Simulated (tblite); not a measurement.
Run report: C4H3F3O2 (charge −1), geometry relaxation (part 1 of 2)

System: C4H3F3O2, charge −1, multiplicity 2.
Method: GFN2-xTB geometry optimisation, gas phase (tblite 0.8.0).

It belongs to a series of runs on one base structure; here: electron added.

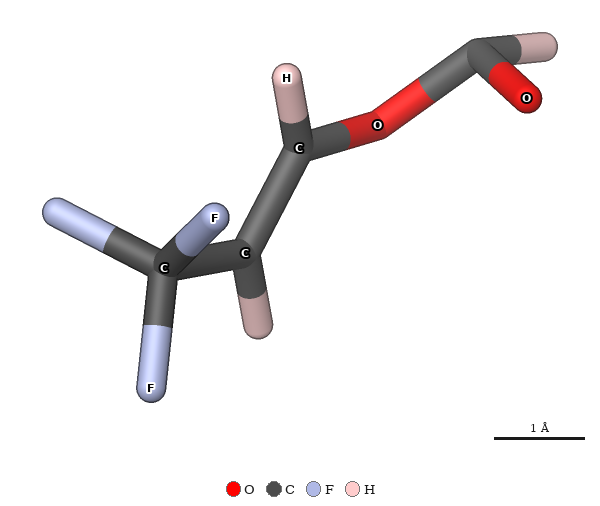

The structure as given in the input (stick view, seen at a tilt). Bond lengths as drawn: C–C 1.33 to 1.50 Å, C–F 1.38 to 1.39 Å, C–H 1.07 to 1.10 Å and C–O 1.37 to 1.43 Å.

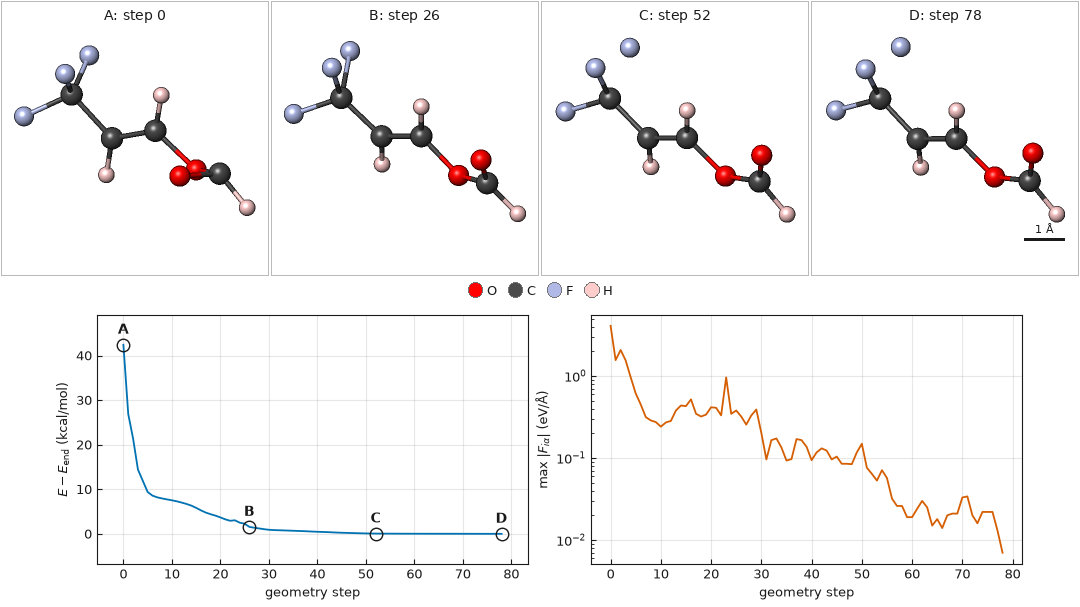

Frames of the relaxation (ball-and-stick view, seen at a tilt) above the curves, on which the letters mark them (steps are counted from 0).

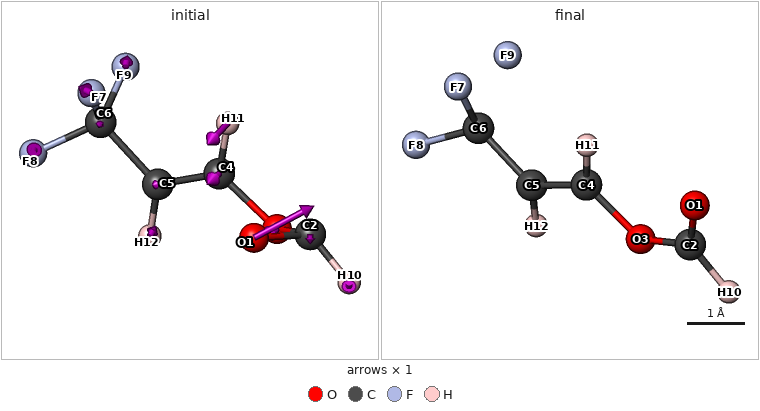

Before (left) and after (right) the relaxation, at one scale (ball-and-stick view, seen at a tilt). The pink arrows give the displacements, at true length. O1 moves most after the best rigid fit: 1.22 Å. By element the largest moves are O 1.22 Å, H 0.81 Å, C 0.47 Å, F 0.40 Å. Among the contacts that change: C6–F9 1.381 → 1.722 Å, O1–C2 1.374 → 1.227 Å, C5–C6 1.496 → 1.394 Å, C2–O3 1.430 → 1.328 Å. Among the angles that change: O1–C2–O3 109.0° → 128.0°, O1–C2–H10 112.5° → 123.5°, C5–C6–F8 107.3° → 117.5°. The energy falls by 42.4 kcal/mol in 78 geometry steps. Largest force component: 4.1 eV/Å at the start, 0.007 eV/Å at the end. (Atoms are counted from 1 in the order of the input.)

The input that produced these results follows, with the program's output.

## Input
```
{"job": {"kind": "relax", "xc": "GFN2-xTB", "basis": "xTB"}, "charge": -1, "multiplicity": 2}
O      2.219400     1.407800     0.878100
C      2.647400     0.397300     0.050800
O      1.649200    -0.625700     0.009600
C      0.338800    -0.118900    -0.210100
C     -0.720900    -0.651700     0.384700
C     -2.052700    -0.041400     0.079300
F     -1.953600     1.342700     0.054400
F     -2.906000    -0.388800     1.100000
F     -2.472300    -0.515400    -1.148000
H      3.622100    -0.010300     0.354200
H      0.254400     0.716100    -0.872100
H     -0.624500    -1.512500     1.057600
```

The first line tells a small driver script what to run in tblite; the rest is the geometry in Å.

Launched with:
```bash
OMP_NUM_THREADS=1 python <driver script> task.json out
```

## The program's output
```
step      E/eV     max force
  0    -885.24212    5.212
  1    -885.91629    1.897
  2    -886.15470    2.098
  3    -886.45579    1.841
  4    -886.56511    0.964
  5    -886.67430    0.738
  6    -886.70991    0.500
  7    -886.72661    0.415
  8    -886.73733    0.290
  9    -886.74650    0.323
 10    -886.75521    0.309
 11    -886.76483    0.334
 12    -886.77708    0.343
 13    -886.79055    0.381
 14    -886.80673    0.474
 15    -886.82837    0.600
 16    -886.85329    0.643
 17    -886.87485    0.466
 18    -886.89063    0.477
 19    -886.90458    0.436
 20    -886.92152    0.549
 21    -886.94007    0.531
 22    -886.95432    0.387
 23    -886.94957    0.979
 24    -886.97288    0.372
 25    -886.98281    0.394
 26    -887.01405    0.397
 27    -887.02207    0.264
 28    -887.02901    0.337
 29    -887.03614    0.391
 30    -887.04181    0.208
 31    -887.04472    0.113
 32    -887.04629    0.167
 33    -887.04788    0.182
 34    -887.04959    0.157
 35    -887.05139    0.132
 36    -887.05313    0.120
 37    -887.05493    0.181
 38    -887.05710    0.176
 39    -887.05941    0.166
 40    -887.06134    0.108
 41    -887.06288    0.121
 42    -887.06450    0.147
 43    -887.06665    0.141
 44    -887.06893    0.110
 45    -887.07069    0.110
 46    -887.07202    0.104
 47    -887.07337    0.092
 48    -887.07481    0.103
 49    -887.07618    0.139
 50    -887.07731    0.162
 51    -887.07816    0.102
 52    -887.07878    0.078
 53    -887.07917    0.061
 54    -887.07942    0.073
 55    -887.07964    0.062
 56    -887.07986    0.043
 57    -887.08003    0.030
 58    -887.08015    0.026
 59    -887.08022    0.024
 60    -887.08030    0.023
 61    -887.08038    0.025
 62    -887.08045    0.031
 63    -887.08050    0.028
 64    -887.08055    0.019
 65    -887.08060    0.020
 66    -887.08064    0.020
 67    -887.08068    0.025
 68    -887.08072    0.024
 69    -887.08079    0.022
 70    -887.08089    0.034
 71    -887.08100    0.035
 72    -887.08109    0.021
 73    -887.08114    0.024
 74    -887.08118    0.026
 75    -887.08123    0.023
 76    -887.08128    0.025
 77    -887.08131    0.015
 78    -887.08132    0.009
```

## Trajectory as extended XYZ (Å, eV, eV/Å), 39 of the 79 frames kept, from step=0 to step=78
```
12
Properties=species:S:1:pos:R:3:forces:R:3 step=0 energy=-885.24212
O     2.2194    1.4078    0.8781    1.6850  -1.8880  -2.8080
C     2.6474    0.3973    0.0508   -2.2490   2.5280   3.9640
O     1.6492   -0.6257    0.0096   -1.8040   0.6020  -1.0070
C     0.3388   -0.1189   -0.2101    4.0790  -0.7290  -0.1800
C    -0.7209   -0.6517    0.3847   -1.1840  -0.8130   0.8360
C    -2.0527   -0.0414    0.0793    2.1050  -0.5710   1.2420
F    -1.9536    1.3427    0.0544   -0.9970  -1.4080  -0.4180
F    -2.9060   -0.3888    1.1000   -0.3330   0.5070  -1.3930
F    -2.4723   -0.5154   -1.1480   -0.9060   0.8910   0.7960
H     3.6221   -0.0103    0.3542   -0.2400  -0.2770  -0.6610
H     0.2544    0.7161   -0.8721    0.2230   0.5110   0.0240
H    -0.6245   -1.5125    1.0576   -0.3790   0.6500  -0.3970
12
Properties=species:S:1:pos:R:3:forces:R:3 step=2 energy=-886.15470
O     2.2541    1.3953    0.8228   -0.1100   2.0730   0.3010
C     2.6021    0.4264    0.1464   -0.0180  -1.8460   0.7020
O     1.6266   -0.6130   -0.0164    1.1130  -0.0410  -0.2130
C     0.3976   -0.1415   -0.2095   -0.2340   0.4980  -0.7250
C    -0.7181   -0.6582    0.3910    0.3760  -0.3070   0.3280
C    -1.9944   -0.0599    0.1152    0.4820  -0.1910   0.3800
F    -1.9823    1.3038    0.0411   -0.3950  -0.4710  -0.2710
F    -2.9187   -0.3748    1.0601   -0.2450   0.0810  -0.5900
F    -2.5015   -0.4883   -1.1263   -0.6230   0.4450   0.3000
H     3.6090   -0.0182    0.3295   -0.4220  -0.2130  -0.7170
H     0.2637    0.7281   -0.8668    0.3150  -0.0440   0.4710
H    -0.6369   -1.5005    1.0516   -0.2410   0.0170   0.0330
12
Properties=species:S:1:pos:R:3:forces:R:3 step=4 energy=-886.56511
O     2.2821    1.4728    0.7808    0.1870  -0.0880  -0.5630
C     2.5605    0.3728    0.2750    0.0170  -0.0450   0.9630
O     1.6753   -0.6050   -0.0457    0.2810   0.2510   0.1090
C     0.4121   -0.1400   -0.2429    0.3240  -0.2040  -0.4400
C    -0.6806   -0.6690    0.4043   -0.5830   0.1090   0.2630
C    -1.9391   -0.0799    0.1585   -0.7390   0.1780  -0.3610
F    -2.0196    1.2572    0.0172    0.3910   0.6540   0.0210
F    -2.9425   -0.3647    1.0054   -0.1010  -0.4630   0.5480
F    -2.5576   -0.4486   -1.1007   -0.1790  -0.3530  -0.4950
H     3.5793   -0.0357    0.2700    0.1050  -0.0050  -0.3510
H     0.2887    0.7396   -0.8388    0.1570   0.5050  -0.0040
H    -0.6574   -1.5001    1.0555    0.1390  -0.5380   0.3100
12
Properties=species:S:1:pos:R:3:forces:R:3 step=6 energy=-886.70991
O     2.3006    1.4919    0.7391    0.0710   0.3710  -0.0480
C     2.5554    0.3560    0.3614    0.3350  -0.3450  -0.0200
O     1.7013   -0.5927   -0.0459   -0.4490   0.0560   0.2130
C     0.4176   -0.1529   -0.2746   -0.2250  -0.3190  -0.0620
C    -0.6902   -0.6647    0.4197   -0.2490   0.2280  -0.0320
C    -1.9645   -0.0751    0.1518    0.1160  -0.1080  -0.0230
F    -2.0094    1.2762    0.0119    0.0610  -0.0310   0.0420
F    -2.9533   -0.3862    1.0183    0.0450  -0.0890   0.1050
F    -2.5840   -0.4562   -1.1200   -0.0950  -0.0990  -0.1050
H     3.5778   -0.0402    0.2354    0.2090   0.0850  -0.0090
H     0.3060    0.7685   -0.8279    0.1460   0.1350   0.1680
H    -0.6562   -1.5251    1.0694    0.0350   0.1160  -0.2280
12
Properties=species:S:1:pos:R:3:forces:R:3 step=8 energy=-886.73733
O     2.3111    1.5007    0.7248    0.2130   0.0050  -0.1230
C     2.5679    0.3492    0.3757   -0.2100  -0.0050  -0.1080
O     1.6846   -0.5903   -0.0309    0.0150  -0.0420   0.2870
C     0.4059   -0.1662   -0.2858   -0.0760   0.1090  -0.0250
C    -0.7031   -0.6549    0.4222    0.0850   0.0480  -0.0760
C    -1.9731   -0.0758    0.1467    0.0360  -0.0350   0.0960
F    -2.0024    1.2795    0.0139   -0.1180  -0.2170  -0.0170
F    -2.9509   -0.3960    1.0283    0.0440   0.0370  -0.1100
F    -2.5922   -0.4650   -1.1304   -0.0960   0.0250   0.0710
H     3.5905   -0.0368    0.2304    0.0840   0.0000   0.0140
H     0.3166    0.7791   -0.8156    0.0700  -0.0320   0.2050
H    -0.6536   -1.5242    1.0594   -0.0460   0.1060  -0.2150
12
Properties=species:S:1:pos:R:3:forces:R:3 step=10 energy=-886.75521
O     2.3319    1.5077    0.7072    0.1260  -0.0430  -0.1300
C     2.5674    0.3449    0.3789   -0.0630   0.0610  -0.1380
O     1.6714   -0.5916   -0.0033    0.2080  -0.0600   0.2110
C     0.3978   -0.1703   -0.2935    0.2410   0.1800   0.0710
C    -0.7068   -0.6452    0.4190    0.0560  -0.0520  -0.0370
C    -1.9743   -0.0793    0.1499   -0.0870   0.0340  -0.0160
F    -2.0067    1.2680    0.0136   -0.1420   0.0300  -0.0470
F    -2.9479   -0.4004    1.0277   -0.0680  -0.0220   0.0110
F    -2.6055   -0.4689   -1.1327   -0.0980  -0.0240   0.0220
H     3.6005   -0.0344    0.2276   -0.1660  -0.0670   0.0320
H     0.3285    0.7865   -0.7946    0.0240   0.0960   0.0680
H    -0.6551   -1.5176    1.0388   -0.0310  -0.1340  -0.0490
12
Properties=species:S:1:pos:R:3:forces:R:3 step=12 energy=-886.77708
O     2.3686    1.5164    0.6732   -0.0970   0.1800  -0.0940
C     2.5668    0.3431    0.3719    0.2830  -0.0190  -0.0660
O     1.6681   -0.5972    0.0496    0.0630   0.0740  -0.0410
C     0.4049   -0.1646   -0.2944    0.1970   0.0350   0.2790
C    -0.7074   -0.6349    0.4101   -0.0940  -0.1000  -0.0090
C    -1.9807   -0.0822    0.1524   -0.0210   0.0190  -0.0990
F    -2.0247    1.2569    0.0091   -0.1290   0.2360  -0.0540
F    -2.9502   -0.4086    1.0288   -0.0830  -0.0710   0.0950
F    -2.6322   -0.4768   -1.1344   -0.0790  -0.0800  -0.0240
H     3.6000   -0.0380    0.2264   -0.1240  -0.2100   0.0310
H     0.3476    0.8061   -0.7614    0.0910   0.1580  -0.0250
H    -0.6596   -1.5210    1.0072   -0.0060  -0.2210   0.0070
12
Properties=species:S:1:pos:R:3:forces:R:3 step=14 energy=-886.80673
O     2.4170    1.5370    0.6122   -0.1630   0.1300  -0.1450
C     2.5823    0.3462    0.3595    0.2560   0.0550   0.1090
O     1.6699   -0.5985    0.1238   -0.1410   0.3100  -0.3020
C     0.4251   -0.1489   -0.2729   -0.1770   0.0570   0.4360
C    -0.7125   -0.6283    0.3951   -0.1380  -0.0960  -0.0420
C    -1.9946   -0.0833    0.1493    0.0370   0.0240  -0.0430
F    -2.0615    1.2555   -0.0017   -0.0700   0.0490  -0.0230
F    -2.9577   -0.4253    1.0355    0.0760  -0.0150  -0.0140
F    -2.6772   -0.4942   -1.1375   -0.0090  -0.0680   0.0120
H     3.5939   -0.0617    0.2271    0.2120  -0.3010   0.0370
H     0.3839    0.8429   -0.7116    0.1510  -0.0740   0.0410
H    -0.6674   -1.5421    0.9600   -0.0330  -0.0700  -0.0670
12
Properties=species:S:1:pos:R:3:forces:R:3 step=16 energy=-886.85329
O     2.4709    1.5714    0.5151    0.1080  -0.2230  -0.2220
C     2.6215    0.3583    0.3455   -0.0740   0.1120   0.1990
O     1.6705   -0.5752    0.2010   -0.1230   0.2990  -0.3300
C     0.4453   -0.1121   -0.2031   -0.5180   0.2050   0.3220
C    -0.7289   -0.6319    0.3712    0.0260   0.0350  -0.0690
C    -2.0141   -0.0811    0.1406    0.0180  -0.0310   0.0780
F    -2.1209    1.2586   -0.0195    0.0910  -0.3250   0.0370
F    -2.9630   -0.4487    1.0432    0.1790   0.0820  -0.1350
F    -2.7395   -0.5239   -1.1393    0.0720  -0.0180   0.0310
H     3.5978   -0.1218    0.2339    0.3530  -0.0740   0.1000
H     0.4440    0.8867   -0.6406   -0.0170  -0.2360   0.1390
H    -0.6824   -1.5809    0.8908   -0.1150   0.1740  -0.1490
12
Properties=species:S:1:pos:R:3:forces:R:3 step=18 energy=-886.89063
O     2.5070    1.5878    0.4455    0.3200  -0.2970  -0.1910
C     2.6507    0.3644    0.3414   -0.1810   0.0030   0.0710
O     1.6635   -0.5446    0.2272    0.0180  -0.0570  -0.1270
C     0.4369   -0.0755   -0.1378   -0.0380   0.2400   0.0640
C    -0.7441   -0.6351    0.3551    0.0840   0.0480   0.0180
C    -2.0242   -0.0825    0.1369   -0.0410  -0.0880   0.0460
F    -2.1524    1.2476   -0.0287    0.1600  -0.1870   0.0250
F    -2.9585   -0.4599    1.0438   -0.0130   0.0260  -0.0090
F    -2.7731   -0.5455   -1.1400    0.0670  -0.0370  -0.0380
H     3.6160   -0.1641    0.2466    0.0250   0.1830   0.1430
H     0.4779    0.9050   -0.5914   -0.2810   0.0830   0.0640
H    -0.6985   -1.5982    0.8402   -0.1200   0.0820  -0.0650
12
Properties=species:S:1:pos:R:3:forces:R:3 step=21 energy=-886.94007
O     2.6182    1.5856    0.3079    0.0430  -0.0940  -0.0740
C     2.6805    0.3533    0.3330    0.1530  -0.0630  -0.1080
O     1.6507   -0.5096    0.2717    0.0310   0.0130  -0.0140
C     0.4267    0.0043   -0.0367    0.1650  -0.1640  -0.0510
C    -0.7585   -0.6271    0.3334    0.0960  -0.0180   0.0580
C    -2.0437   -0.1014    0.1353    0.0830   0.0050  -0.0280
F    -2.1797    1.2124   -0.0408    0.0290   0.2690  -0.0320
F    -2.9614   -0.4812    1.0504   -0.1960  -0.0890   0.0390
F    -2.8227   -0.5900   -1.1510    0.0530  -0.0830  -0.0330
H     3.6418   -0.1981    0.2885   -0.2250  -0.0240   0.1520
H     0.4871    0.9684   -0.4974   -0.3380   0.4090   0.0060
H    -0.7377   -1.6173    0.7444    0.1050  -0.1600   0.0850
12
Properties=species:S:1:pos:R:3:forces:R:3 step=23 energy=-886.94957
O     2.7238    1.5791    0.1747   -0.1700  -0.9600   0.0900
C     2.7129    0.3393    0.3165    0.0830   0.8450  -0.2920
O     1.6472   -0.4787    0.3145    0.0030   0.3690  -0.0530
C     0.4292    0.0706    0.0471   -0.3380  -0.2920  -0.1880
C    -0.7627   -0.6228    0.3183    0.2450  -0.0360   0.0590
C    -2.0574   -0.1151    0.1332    0.0450   0.1560   0.0460
F    -2.2040    1.1990   -0.0546   -0.0420   0.0620   0.0280
F    -2.9778   -0.5065    1.0563    0.0350   0.0250  -0.2190
F    -2.8638   -0.6361   -1.1622    0.1470  -0.0220   0.0870
H     3.6487   -0.2348    0.3386   -0.0820  -0.2370   0.1650
H     0.4694    1.0535   -0.4082   -0.2230  -0.0610   0.2590
H    -0.7642   -1.6481    0.6645    0.2970   0.1520   0.0180
12
Properties=species:S:1:pos:R:3:forces:R:3 step=25 energy=-886.98281
O     2.6929    1.5657    0.2138   -0.0380   0.3790  -0.1000
C     2.7056    0.3417    0.3045   -0.0530  -0.1990  -0.0400
O     1.6484   -0.4824    0.2822   -0.0090   0.1170  -0.0380
C     0.4249    0.0540    0.0192   -0.1570  -0.0110  -0.2360
C    -0.7555   -0.6273    0.3296   -0.0460  -0.0020   0.0940
C    -2.0456   -0.1084    0.1369    0.0600   0.0860   0.1120
F    -2.1856    1.2096   -0.0486   -0.0180  -0.0450   0.0180
F    -2.9786   -0.4977    1.0485    0.0620   0.0450  -0.1770
F    -2.8331   -0.6278   -1.1596    0.0600  -0.0140  -0.0230
H     3.6407   -0.2284    0.3468    0.0300  -0.2920   0.1010
H     0.4341    1.0405   -0.4315   -0.1030  -0.0840   0.2560
H    -0.7469   -1.6403    0.6968    0.2130   0.0180   0.0330
12
Properties=species:S:1:pos:R:3:forces:R:3 step=27 energy=-887.02207
O     2.7438    1.5589    0.1362    0.1330  -0.0400  -0.0920
C     2.7240    0.3353    0.2690   -0.1780  -0.0370   0.0860
O     1.6359   -0.4471    0.2762    0.0750   0.0630  -0.0960
C     0.4067    0.0783    0.0193   -0.0250   0.0040  -0.0310
C    -0.7528   -0.6274    0.3442    0.0550   0.0350   0.0900
C    -2.0341   -0.1022    0.1528   -0.1360  -0.1240  -0.0380
F    -2.1831    1.2112   -0.0499    0.0090  -0.0990   0.0550
F    -2.9901   -0.5052    1.0237    0.0220   0.0790   0.0610
F    -2.8214   -0.6601   -1.1713    0.0580   0.0440  -0.1570
H     3.6334   -0.2836    0.4139   -0.2550   0.0590  -0.0370
H     0.3553    1.0946   -0.3498    0.1330  -0.0780   0.1390
H    -0.7164   -1.6534    0.6745    0.1080   0.0940   0.0190
12
Properties=species:S:1:pos:R:3:forces:R:3 step=29 energy=-887.03614
O     2.7846    1.5542    0.0905   -0.0180  -0.3900   0.0120
C     2.7230    0.3332    0.2689   -0.0270   0.3160  -0.0680
O     1.6297   -0.4330    0.2782    0.0050   0.0780  -0.0740
C     0.4005    0.0911    0.0180   -0.0860  -0.1630   0.1290
C    -0.7539   -0.6211    0.3543    0.1200  -0.0010   0.0020
C    -2.0399   -0.1125    0.1559    0.0080  -0.0090  -0.0790
F    -2.1835    1.2002   -0.0481   -0.0530   0.0010   0.0200
F    -2.9943   -0.5071    1.0222   -0.0780  -0.0160   0.0800
F    -2.8235   -0.6716   -1.1896    0.0700   0.0380  -0.0790
H     3.6176   -0.2980    0.4317   -0.1730   0.0110  -0.0040
H     0.3441    1.1172   -0.3015    0.1300   0.0960   0.0100
H    -0.7032   -1.6532    0.6582    0.1020   0.0400   0.0530
12
Properties=species:S:1:pos:R:3:forces:R:3 step=31 energy=-887.04472
O     2.8131    1.5452    0.0544   -0.0480  -0.0230  -0.0180
C     2.7220    0.3370    0.2589    0.0220  -0.0630  -0.0350
O     1.6261   -0.4188    0.2712   -0.0570  -0.0220  -0.0120
C     0.3939    0.1014    0.0262   -0.0590   0.0010   0.0960
C    -0.7526   -0.6193    0.3640    0.0120   0.0080  -0.0480
C    -2.0423   -0.1202    0.1558    0.0490   0.0290   0.0460
F    -2.1879    1.1927   -0.0459   -0.0460   0.0180  -0.0090
F    -3.0015   -0.5082    1.0227   -0.0320  -0.0660  -0.0330
F    -2.8179   -0.6791   -1.2085    0.0540   0.0220  -0.0210
H     3.5941   -0.3154    0.4502   -0.0400   0.0260  -0.0110
H     0.3390    1.1382   -0.2613    0.0830   0.0620  -0.0220
H    -0.6847   -1.6541    0.6509    0.0610   0.0070   0.0660
12
Properties=species:S:1:pos:R:3:forces:R:3 step=33 energy=-887.04788
O     2.8216    1.5404    0.0369   -0.0350   0.0850  -0.0390
C     2.7228    0.3359    0.2492   -0.0570  -0.1730   0.0050
O     1.6222   -0.4142    0.2683   -0.0200  -0.0530   0.0310
C     0.3900    0.1105    0.0429    0.0340   0.1260  -0.0040
C    -0.7520   -0.6198    0.3636   -0.0540   0.0170  -0.0010
C    -2.0419   -0.1214    0.1579   -0.0210   0.0080   0.0590
F    -2.1958    1.1902   -0.0460   -0.0050   0.0120   0.0110
F    -3.0057   -0.5128    1.0209    0.0160  -0.0690  -0.0720
F    -2.8129   -0.6809   -1.2167    0.0390   0.0040  -0.0210
H     3.5823   -0.3233    0.4580    0.0520   0.0140  -0.0250
H     0.3457    1.1498   -0.2465    0.0190  -0.0140   0.0060
H    -0.6751   -1.6550    0.6502    0.0330   0.0440   0.0490
```

Run time: the GFN2-xTB geometry optimisation behind this (12 atoms in its input) took 0.36 s (wall time) on one thread of Arm Neoverse V2, with a peak memory of 0.18 GiB. The host was shared, so the time is rough.
